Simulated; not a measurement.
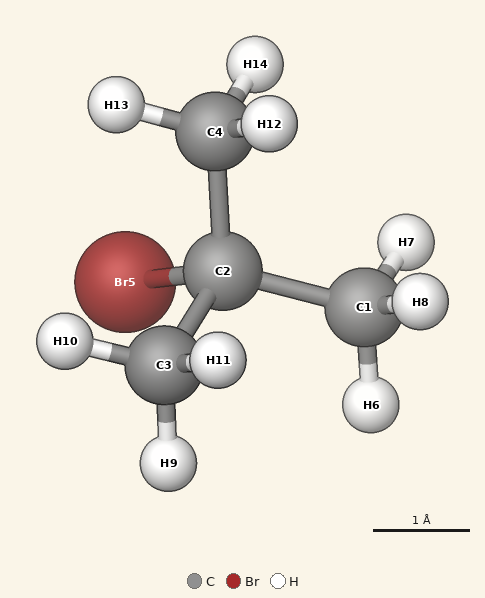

Fig. 1: The structure as given in the input (ball-and-stick view, seen at a tilt; atoms are numbered from 1 in the order of the input). Bond lengths as drawn: Br–C 1.94 Å, C–C 1.55 Å and C–H 1.09 Å.

Run report: C4H9Br (charge +1), geometry relaxation

C4H9Br, charge +1, multiplicity 2, computed with HF/STO-3G, UHF.

The geometry was optimised with HF/STO-3G. Figures and captions count atoms from 1; the log counts them from 0 in places.

Input file:
```yaml
crystal:
  periodic: [false, false, false]
  atoms:
    - {symbol: C, position_ang: [-1.375183, 0.488129, 0.197914]}
    - {symbol: C, position_ang: [0.120159, 0.309055, -0.168911]}
    - {symbol: C, position_ang: [0.959591, 0.081096, 1.114082]}
    - {symbol: C, position_ang: [0.291141, -0.889343, -1.137047]}
    - {symbol: Br, position_ang: [0.747671, 1.923089, -1.051053]}
    - {symbol: H, position_ang: [-1.508203, 1.330833, 0.869262]}
    - {symbol: H, position_ang: [-1.972057, 0.657527, -0.692928]}
    - {symbol: H, position_ang: [-1.740738, -0.407645, 0.692537]}
    - {symbol: H, position_ang: [0.854524, 0.918995, 1.796314]}
    - {symbol: H, position_ang: [2.010788, -0.036944, 0.869940]}
    - {symbol: H, position_ang: [0.619795, -0.819118, 1.618903]}
    - {symbol: H, position_ang: [-0.055959, -1.800296, -0.657069]}
    - {symbol: H, position_ang: [1.334348, -1.018912, -1.408126]}
    - {symbol: H, position_ang: [-0.285856, -0.736516, -2.043838]}
basis:
  gaussian: {orbitals: STO-3G}
hamiltonian: {xc: hf}
relax: {}
magnetization: {spin_polarized: true, initial_magnetization: 1}
total_charge: 1
```

Hardware: 1 thread of Intel Xeon (Granite Rapids), 12 GiB of memory available, shared host.

Launched with:
```bash
dft run in.yaml --threads 1 --pin off --max-ram 3480MiB --events-out events.jsonl --progress --plain --runs-dir runs
```

What the program printed:
```
The last accepted step is kept in runs//last_step.txt (removed where the run ends without a failure and the disk answers)
Functional definition: HF
  name "HF"
  exchange = exact_x
  correlation = 0
624 factors; integrals over basis functions are off by at most 1.5e-5 eV
mean field evaluation 1: about -73448.9759 eV, gradient 1.3e1 eV
mean field evaluation 2: about -73449.1844 eV, gradient 1.3e1 eV
mean field evaluation 4: about -73451.1885 eV, gradient 2.6e0 eV
mean field evaluation 8: about -73451.4537 eV, gradient 1.3e-2 eV
mean field evaluation 16: about -73451.4535 eV, gradient 1.7e-1 eV
mean field evaluation 32: about -73451.4537 eV, gradient 2.1e-4 eV
mean field evaluation 64: about -73451.4537 eV, gradient 3.3e-10 eV
mean field evaluation 96: about -73451.4537 eV, gradient 7.5e-5 eV
mean field evaluation 128: about -73451.4537 eV, gradient 6.9e-4 eV
mean field evaluation 160: about -73451.4537 eV, gradient 1.4e-4 eV
mean field evaluation 192: about -73451.4052 eV, gradient 1.1e0 eV
mean field evaluation 224: about -73451.4537 eV, gradient 6.2e-6 eV
mean field -73451.45369329 eV, -2699.2911360450 hartree, gradient 3.1e-11 eV, S^2 0.753692; 6 other end points of the search recorded, 0 dependent functions left out
the calculation of the forces begins
reference -73451.45369329 eV, -2699.2911360450 hartree; 34, 33 occupied and 13, 14 virtual orbitals, 624 factors
relax step   1: F+E_penalty+E_count = -73451.45369329 eV  Δ(F+E_penalty+E_count) = +0.000e0 eV  max|allowed force component| = 3.444e0 eV/Å  Δτ_max = 0.0000 Å  (1081 SCF iters, accepted)
these checks for a lower state are left out or cut short: starts, cluster_reference, orbital_swaps, neighbouring_geometries, increment
624 factors; integrals over basis functions are off by at most 1.9e-5 eV
mean field -73451.66051201 eV, -2699.2987364926 hartree, gradient 9.7e-6 eV, S^2 0.754551; 0 other end points of the search recorded, 0 dependent functions left out
the calculation of the forces begins
reference -73451.66051201 eV, -2699.2987364926 hartree; 34, 33 occupied and 13, 14 virtual orbitals, 624 factors
relax step   2: F+E_penalty+E_count = -73451.66051201 eV  Δ(F+E_penalty+E_count) = -2.068e-1 eV  max|allowed force component| = 1.313e0 eV/Å  Δτ_max = 0.1163 Å  (50 SCF iters, accepted)
these checks for a lower state are left out or cut short: starts, cluster_reference, orbital_swaps, neighbouring_geometries, increment
624 factors; integrals over basis functions are off by at most 1.7e-5 eV
mean field evaluation 256: about -73451.7261 eV, gradient 1.5e-5 eV
mean field -73451.72605835 eV, -2699.3011452761 hartree, gradient 8.2e-9 eV, S^2 0.756235; 0 other end points of the search recorded, 0 dependent functions left out
the calculation of the forces begins
reference -73451.72605835 eV, -2699.3011452761 hartree; 34, 33 occupied and 13, 14 virtual orbitals, 624 factors
relax step   3: F+E_penalty+E_count = -73451.72605835 eV  Δ(F+E_penalty+E_count) = -6.555e-2 eV  max|allowed force component| = 5.219e-1 eV/Å  Δτ_max = 0.1635 Å  (93 SCF iters, accepted)
these checks for a lower state are left out or cut short: starts, cluster_reference, orbital_swaps, neighbouring_geometries, increment
624 factors; integrals over basis functions are off by at most 1.8e-5 eV
mean field -73451.75568232 eV, -2699.3022339370 hartree, gradient 3.2e-9 eV, S^2 0.755681; 0 other end points of the search recorded, 0 dependent functions left out
the calculation of the forces begins
reference -73451.75568232 eV, -2699.3022339370 hartree; 34, 33 occupied and 13, 14 virtual orbitals, 624 factors
relax step   4: F+E_penalty+E_count = -73451.75568232 eV  Δ(F+E_penalty+E_count) = -2.962e-2 eV  max|allowed force component| = 2.743e-1 eV/Å  Δτ_max = 0.0652 Å  (90 SCF iters, accepted)
these checks for a lower state are left out or cut short: starts, cluster_reference, orbital_swaps, neighbouring_geometries, increment
624 factors; integrals over basis functions are off by at most 1.9e-5 eV
mean field evaluation 288: about -73451.7588 eV, gradient 1.9e-5 eV
mean field -73451.75876380 eV, -2699.3023471793 hartree, gradient 8.6e-6 eV, S^2 0.755739; 0 other end points of the search recorded, 0 dependent functions left out
the calculation of the forces begins
reference -73451.75876380 eV, -2699.3023471793 hartree; 34, 33 occupied and 13, 14 virtual orbitals, 624 factors
relax step   5: F+E_penalty+E_count = -73451.75876380 eV  Δ(F+E_penalty+E_count) = -3.081e-3 eV  max|allowed force component| = 1.675e-1 eV/Å  Δτ_max = 0.0109 Å  (54 SCF iters, accepted)
these checks for a lower state are left out or cut short: starts, cluster_reference, orbital_swaps, neighbouring_geometries, increment
624 factors; integrals over basis functions are off by at most 1.9e-5 eV
mean field -73451.75977346 eV, -2699.3023842835 hartree, gradient 2.3e-8 eV, S^2 0.755809; 0 other end points of the search recorded, 0 dependent functions left out
the calculation of the forces begins
reference -73451.75977346 eV, -2699.3023842835 hartree; 34, 33 occupied and 13, 14 virtual orbitals, 624 factors
relax step   6: F+E_penalty+E_count = -73451.75977346 eV  Δ(F+E_penalty+E_count) = -1.010e-3 eV  max|allowed force component| = 2.986e-2 eV/Å  Δτ_max = 0.0052 Å  (88 SCF iters, accepted)
these checks for a lower state are left out or cut short: starts, cluster_reference, orbital_swaps, neighbouring_geometries, increment
624 factors; integrals over basis functions are off by at most 1.9e-5 eV
mean field -73451.75980933 eV, -2699.3023856019 hartree, gradient 5.2e-6 eV, S^2 0.755818; 0 other end points of the search recorded, 0 dependent functions left out
the calculation of the forces begins
reference -73451.75980933 eV, -2699.3023856019 hartree; 34, 33 occupied and 13, 14 virtual orbitals, 624 factors
relax step   7: F+E_penalty+E_count = -73451.75980933 eV  Δ(F+E_penalty+E_count) = -3.587e-5 eV  max|allowed force component| = 8.684e-3 eV/Å  Δτ_max = 0.0010 Å  (52 SCF iters, accepted)
624 factors; integrals over basis functions are off by at most 1.9e-5 eV
mean field evaluation 320: about -73451.7598 eV, gradient 1.1e-4 eV
mean field evaluation 352: about -73451.7554 eV, gradient 8.9e-3 eV
mean field evaluation 384: about -73451.7509 eV, gradient 1.5e-2 eV
```

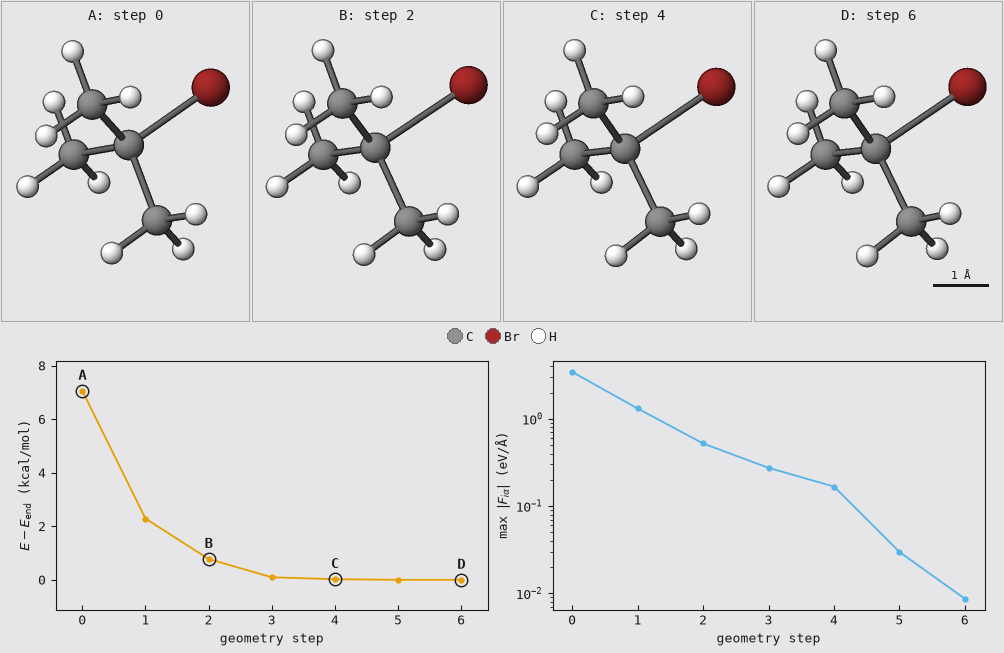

Fig. 2: Frames of the relaxation (ball-and-stick view, seen at a tilt) above the curves, on which the letters mark them (the first geometry is step 0 here and step 1 in the log).

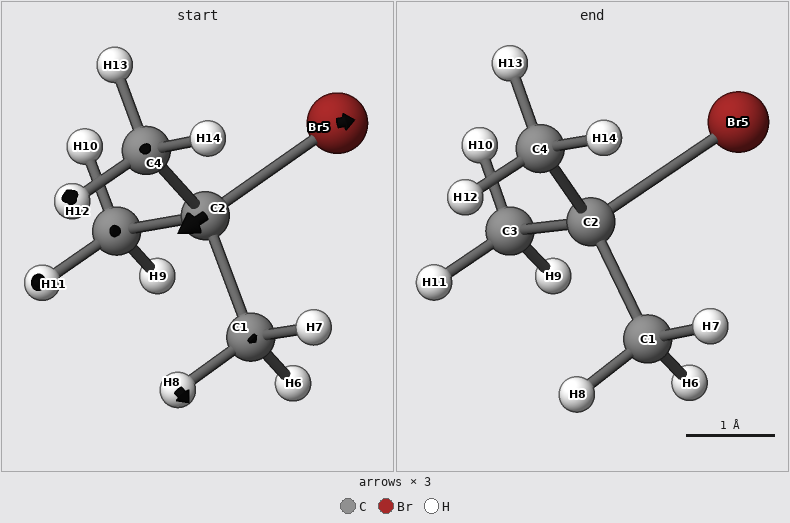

Fig. 3: Before (left) and after (right) the relaxation, at one scale (ball-and-stick view, seen at a tilt). The black arrows give the displacements, magnified 3 times. Over 6 geometry steps the energy falls by 7.06 kcal/mol. Largest force component: 3.4 eV/Å at the start, 0.0087 eV/Å at the end. The atom that moves furthest after the best rigid fit is C2 (0.13 Å). By element the largest moves are C 0.13 Å, Br 0.07 Å, H 0.07 Å. Among the contacts that change: C2–Br5 1.943 → 2.144 Å, C2–C3 1.550 → 1.544 Å, C1–C2 1.550 → 1.545 Å. Among the angles that change: C1–C2–Br5 108.8° → 102.6°, C3–C2–C4 110.1° → 114.6°, C3–C2–Br5 108.8° → 104.4°. (Atoms are counted from 1 in the order of the input.)

```
mean field -73451.75980933 eV, -2699.3023856019 hartree, gradient 2.5e-9 eV, S^2 0.755818; 4 other end points of the search recorded, 0 dependent functions left out
the calculation of the forces begins
reference -73451.75980933 eV, -2699.3023856019 hartree; 34, 33 occupied and 13, 14 virtual orbitals, 624 factors
Total energy: -73451.75980933 eV, -2699.3023856019 hartree
Atom 0 at    -1.401603     0.503405     0.199162 Å, force     0.008684     0.000715    -0.002511 eV/Å
Atom 1 at     0.080941     0.195070    -0.108183 Å, force    -0.001134    -0.001019     0.000748 eV/Å
Atom 2 at     0.982166     0.079972     1.140178 Å, force    -0.002378     0.001645    -0.004391 eV/Å
Atom 3 at     0.298618    -0.912648    -1.161520 Å, force    -0.000049     0.006827     0.003594 eV/Å
Atom 4 at     0.741268     1.989389    -1.078084 Å, force     0.000374    -0.000453     0.000032 eV/Å
Atom 5 at    -1.501085     1.353558     0.868354 Å, force    -0.003231    -0.001217     0.000814 eV/Å
Atom 6 at    -1.970219     0.672168    -0.711140 Å, force    -0.003281    -0.000739     0.001633 eV/Å
Atom 7 at    -1.802951    -0.377376     0.698364 Å, force    -0.001210     0.001289    -0.000405 eV/Å
Atom 8 at     0.857373     0.933964     1.799655 Å, force     0.000707    -0.001241     0.001877 eV/Å
Atom 9 at     2.027679    -0.030897     0.866749 Å, force     0.000314    -0.001064     0.001845 eV/Å
Atom 10 at     0.666138    -0.818329     1.668853 Å, force     0.001212     0.000937     0.000304 eV/Å
Atom 11 at    -0.039250    -1.843121    -0.707238 Å, force     0.000493     0.000098    -0.001435 eV/Å
Atom 12 at     1.349135    -1.015954    -1.418221 Å, force    -0.000593    -0.002668    -0.000937 eV/Å
Atom 13 at    -0.288190    -0.729253    -2.056949 Å, force     0.000091    -0.003110    -0.001169 eV/Å
Dipole moment:    -0.088200    -0.230708     0.125701 e Å
```

Trajectory as extended XYZ (Å, eV, eV/Å), 7 frames, from step=1 to step=7:
```
14
Properties=species:S:1:pos:R:3:forces:R:3 step=1 energy=-73451.45369
C    -1.3752    0.4881    0.1979   -0.3331   0.9767  -0.3607
C     0.1202    0.3091   -0.1689   -0.9848  -3.4439   1.9688
C     0.9596    0.0811    1.1141    0.5070   0.5873   0.0979
C     0.2911   -0.8893   -1.1370    0.3002   0.3122  -0.8250
Br    0.7477    1.9231   -1.0511    0.5455   1.8036  -1.0241
H    -1.5082    1.3308    0.8693   -0.0520   0.0013   0.1214
H    -1.9721    0.6575   -0.6929   -0.0959  -0.0616  -0.0486
H    -1.7407   -0.4076    0.6925    0.2938  -0.1063  -0.0334
H     0.8545    0.9190    1.7963   -0.0281   0.0035   0.0816
H     2.0108   -0.0369    0.8699    0.0542  -0.0760   0.0201
H     0.6198   -0.8191    1.6189   -0.1556  -0.0151  -0.1931
H    -0.0560   -1.8003   -0.6571   -0.0420   0.1659   0.2218
H     1.3343   -1.0189   -1.4081    0.0642  -0.0964   0.0185
H    -0.2859   -0.7365   -2.0438   -0.0734  -0.0511  -0.0453
14
Properties=species:S:1:pos:R:3:forces:R:3 step=2 energy=-73451.66051
C    -1.4032    0.5203    0.1922    0.2534  -0.4813   0.1650
C     0.0953    0.2108   -0.1119   -0.2990  -0.4070   0.0998
C     0.9925    0.0844    1.1520   -0.2623  -0.1802  -0.1775
C     0.3034   -0.9065   -1.1768   -0.1514  -0.0854   0.4844
Br    0.6918    1.9060   -1.0538    0.5413   1.3130  -0.6550
H    -1.5217    1.3658    0.8654    0.1159  -0.0204  -0.0094
H    -1.9836    0.6831   -0.7128    0.1223  -0.0376  -0.0246
H    -1.7776   -0.3707    0.6888   -0.2153  -0.0008   0.0635
H     0.8725    0.9328    1.8207   -0.0757   0.0047  -0.0766
H     2.0420   -0.0291    0.8935   -0.0438  -0.0127  -0.0836
H     0.6636   -0.8141    1.6662    0.0312  -0.0775   0.1172
H    -0.0384   -1.8241   -0.7062    0.0031  -0.1702  -0.0809
H     1.3502   -1.0259   -1.4440    0.0014   0.0703   0.0788
H    -0.2867   -0.7329   -2.0732   -0.0210   0.0852   0.0990
14
Properties=species:S:1:pos:R:3:forces:R:3 step=3 energy=-73451.72606
C    -1.4006    0.5028    0.1990    0.3980   0.2379  -0.1996
C     0.0978    0.2250   -0.1226   -0.4152  -0.4854   0.2129
C     0.9814    0.0756    1.1446    0.0893   0.4160  -0.3417
C     0.2973   -0.9150   -1.1607    0.1448   0.5219  -0.0491
Br    0.7535    2.0448   -1.1141   -0.1407  -0.5205   0.2893
H    -1.5161    1.3468    0.8744    0.0219  -0.0102  -0.0121
H    -1.9807    0.6648   -0.7058    0.0225  -0.0089   0.0081
H    -1.7729   -0.3904    0.6956   -0.0066  -0.0504   0.0171
H     0.8589    0.9215    1.8157   -0.0098  -0.0126  -0.0041
H     2.0304   -0.0417    0.8861   -0.0068  -0.0122  -0.0009
H     0.6457   -0.8258    1.6522   -0.0570  -0.0556  -0.0123
H    -0.0459   -1.8301   -0.6836   -0.0360  -0.0227   0.0632
H     1.3449   -1.0349   -1.4243   -0.0078   0.0052   0.0091
H    -0.2936   -0.7436   -2.0565    0.0034  -0.0025   0.0199
14
Properties=species:S:1:pos:R:3:forces:R:3 step=4 energy=-73451.75568
C    -1.4049    0.5045    0.1993    0.2743   0.0292  -0.0795
C     0.0877    0.2080   -0.1142   -0.1739  -0.2413   0.0927
C     0.9845    0.0813    1.1431   -0.0623   0.0862  -0.1680
C     0.2988   -0.9136   -1.1651    0.0112   0.2226   0.1087
Br    0.7463    1.9896   -1.0804   -0.0006   0.0257  -0.0109
H    -1.5118    1.3527    0.8706    0.0189  -0.0148  -0.0046
H    -1.9780    0.6710   -0.7090    0.0145  -0.0154   0.0059
H    -1.7919   -0.3823    0.6974   -0.0301  -0.0155   0.0094
H     0.8615    0.9329    1.8066   -0.0161  -0.0129  -0.0119
H     2.0317   -0.0317    0.8759   -0.0161  -0.0129  -0.0090
H     0.6592   -0.8179    1.6627    0.0029  -0.0245   0.0256
H    -0.0418   -1.8369   -0.7007   -0.0111  -0.0343   0.0018
H     1.3482   -1.0238   -1.4255   -0.0117   0.0082   0.0174
H    -0.2895   -0.7338   -2.0608   -0.0001  -0.0002   0.0223
14
Properties=species:S:1:pos:R:3:forces:R:3 step=5 energy=-73451.75876
C    -1.4043    0.5043    0.1994    0.1675  -0.0130  -0.0365
C     0.0834    0.1989   -0.1099   -0.0783  -0.0894   0.0288
C     0.9840    0.0806    1.1423   -0.0553   0.0265  -0.0942
C     0.2990   -0.9140   -1.1640   -0.0072   0.1186   0.0868
Br    0.7419    1.9872   -1.0775    0.0089   0.0311  -0.0163
H    -1.5056    1.3544    0.8689    0.0034  -0.0120  -0.0016
H    -1.9733    0.6725   -0.7109    0.0003  -0.0102   0.0078
H    -1.7998   -0.3788    0.6984   -0.0224   0.0012   0.0023
H     0.8596    0.9344    1.8024   -0.0064  -0.0110  -0.0024
H     2.0302   -0.0306    0.8707   -0.0096  -0.0090  -0.0005
H     0.6641   -0.8180    1.6675    0.0098  -0.0067   0.0169
H    -0.0399   -1.8418   -0.7059   -0.0022  -0.0172  -0.0085
H     1.3493   -1.0189   -1.4223   -0.0094  -0.0007   0.0080
H    -0.2886   -0.7303   -2.0592    0.0010  -0.0082   0.0095
14
Properties=species:S:1:pos:R:3:forces:R:3 step=6 energy=-73451.75977
C    -1.4021    0.5032    0.1994    0.0299   0.0022  -0.0084
C     0.0809    0.1949   -0.1081   -0.0062  -0.0115   0.0051
C     0.9823    0.0799    1.1404   -0.0094   0.0035  -0.0139
C     0.2986   -0.9130   -1.1617   -0.0014   0.0205   0.0138
Br    0.7413    1.9885   -1.0777    0.0010   0.0058  -0.0030
H    -1.5008    1.3538    0.8681   -0.0081  -0.0043   0.0019
H    -1.9698    0.6722   -0.7114   -0.0087  -0.0027   0.0048
H    -1.8035   -0.3775    0.6987   -0.0021   0.0050  -0.0023
H     0.8574    0.9344    1.7993    0.0016  -0.0043   0.0048
H     2.0277   -0.0306    0.8665   -0.0003  -0.0035   0.0051
H     0.6662   -0.8183    1.6692    0.0044   0.0037   0.0010
H    -0.0392   -1.8435   -0.7075    0.0018   0.0012  -0.0050
H     1.3493   -1.0155   -1.4184   -0.0030  -0.0068  -0.0016
H    -0.2882   -0.7286   -2.0569    0.0005  -0.0089  -0.0023
14
Properties=species:S:1:pos:R:3:forces:R:3 step=7 energy=-73451.75981
C    -1.4016    0.5034    0.1992    0.0087   0.0007  -0.0025
C     0.0809    0.1951   -0.1082   -0.0011  -0.0010   0.0007
C     0.9822    0.0800    1.1402   -0.0024   0.0016  -0.0044
C     0.2986   -0.9126   -1.1615    0.0000   0.0068   0.0036
Br    0.7413    1.9894   -1.0781    0.0004  -0.0005   0.0000
H    -1.5011    1.3536    0.8684   -0.0032  -0.0012   0.0008
H    -1.9702    0.6722   -0.7111   -0.0033  -0.0007   0.0016
H    -1.8030   -0.3774    0.6984   -0.0012   0.0013  -0.0004
H     0.8574    0.9340    1.7997    0.0007  -0.0012   0.0019
H     2.0277   -0.0309    0.8667    0.0003  -0.0011   0.0018
H     0.6661   -0.8183    1.6689    0.0012   0.0009   0.0003
H    -0.0393   -1.8431   -0.7072    0.0005   0.0001  -0.0014
H     1.3491   -1.0160   -1.4182   -0.0006  -0.0027  -0.0009
H    -0.2882   -0.7293   -2.0569    0.0001  -0.0031  -0.0012
```

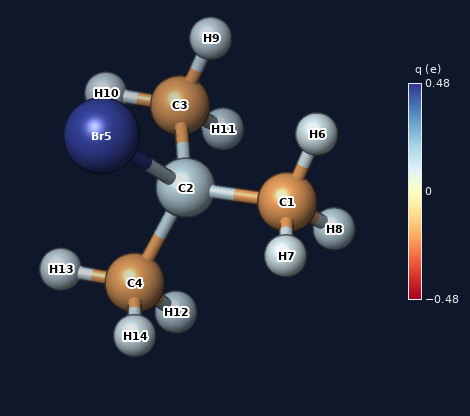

Fig. 4: Mulliken charges, as the colour of each atom (ball-and-stick view, seen at a tilt; atoms are numbered from 1 in the order of the input). By element: C −0.20 to +0.13, Br +0.46 and H +0.10 to +0.12 e.

Key numbers:

| quantity | value |
| --- | --- |
| outcome | converged |
| total energy | −2699.302386 hartree |
| basis functions | 47 |
| largest force | 0.009 eV/Å |
| ⟨S²⟩ | 0.756 |
| SCF solution under orbital rotations | stable |
| wall time | 37 s |
| peak memory | 0.22 GiB |
